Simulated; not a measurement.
# Bridging oxygens in 43SiO₂–29B₂O₃–14K₂O–14Al₂O₃ (mol %) glass

A 43SiO₂–29B₂O₃–14K₂O–14Al₂O₃ (mol %) glass at 2.36 g/cm³. 81 atoms were melted at 3000 K with Guillot and Sator's pair potential (2007) with the boron terms of Wang and co-workers (2018) and cooled to 300 K at 10 K/ps; the structure is a snapshot at 300 K.

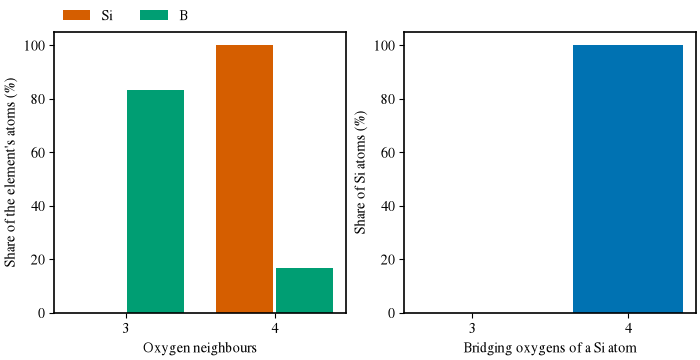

All 9 Si atoms have four oxygen neighbours. Of the 12 B atoms 10 have three oxygen neighbours and 2 have four. Bonds to K aren't counted here. An oxygen bridges where it is bound to two or more Si, B or Al atoms: 47 of the 48 oxygens do, 1 hangs on one such atom. On average a Si atom has 4.00 bridging oxygens. Neighbouring units (each a Si or B or Al atom with its oxygens) share one corner each, never an edge.

Unless a measurement is named, the values are calculated.

The run (SCF, PBE, K2Al2Si3B4O16, 81 atoms, k-mesh 1×1×1, cutoff 420 eV) took 13 s on 4 threads of Arm Neoverse V1, shared host.
